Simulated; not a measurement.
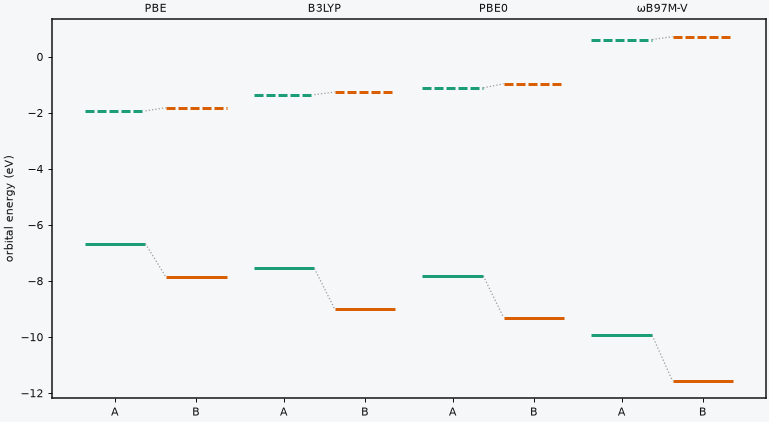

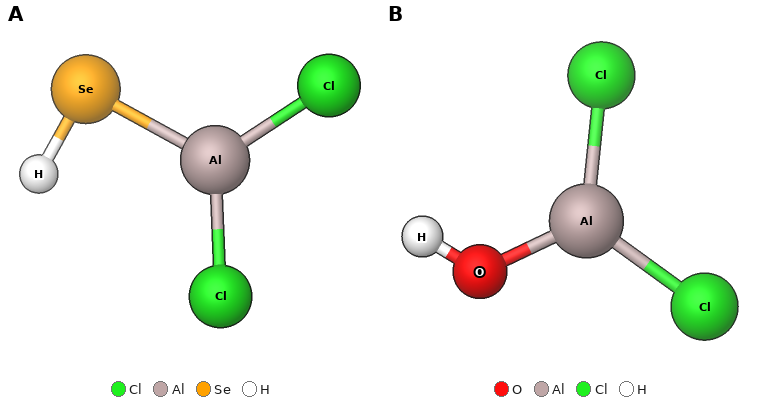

One change: A, AlHSeCl₂ (SMILES [Cl][Al]([Cl])[SeH]), becomes B, AlHOCl₂ (SMILES [OH][Al]([Cl])[Cl]). SeH on Al is replaced by OH. HOMO (solid) and LUMO (dashed) computed in def2-TZVPP at PBE0-D4/def2-TZVP geometries, both minima by their frequencies, gas phase. Empty levels above zero depend strongly on the basis.

> What does the change do to HOMO and LUMO?

PBE: the HOMO falls by 1.17 eV, the LUMO rises by 0.11 eV, and the separation goes from 4.74 to 6.03 eV. B3LYP: the HOMO falls by 1.45 eV, the LUMO rises by 0.09 eV, and the separation goes from 6.20 to 7.74 eV. PBE0: the HOMO falls by 1.49 eV, the LUMO rises by 0.15 eV, and the separation goes from 6.71 to 8.34 eV. ωB97M-V: the HOMO falls by 1.63 eV, the LUMO rises by 0.10 eV, and the separation goes from 10.55 to 12.29 eV.

> Do the functionals agree on the effect?

They agree on the direction for both levels; the HOMO shift lies between −1.63 and −1.17 eV and the LUMO shift between 0.09 and 0.15 eV, while the separations themselves differ by up to 6.3 eV between functionals.
